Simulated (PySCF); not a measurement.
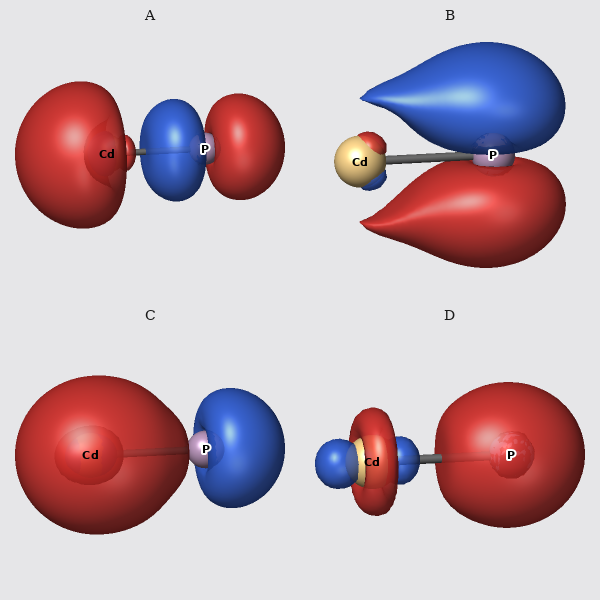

CdP (charge +1, triplet). Four frontier β-spin orbitals, each drawn at the value that holds 80 % of its norm (red and blue are the two phases), in no order; of a degenerate pair one member is drawn.

Core potentials replace the inner electrons of Cd.

All numbers below come from PBE0/def2-SVP, non-relativistic Hamiltonian with scalar-relativistic core potentials where named, at a bond length of 2.509 Å in PySCF.

### Label each orbital by symmetry, say whether it is occupied, and order them by energy.

Orbital D: σ, occupied in this spin, −19.58 eV; mainly on P (80 %).
Orbital C: σ, occupied in this spin, −13.56 eV; shared between the atoms (Cd 60 %, P 40 %).
Orbital A: σ, empty in this spin, −9.06 eV; shared between the atoms (Cd 55 %, P 45 %).
Orbital B: π, empty in this spin, −8.56 eV; mainly on P (85 %).
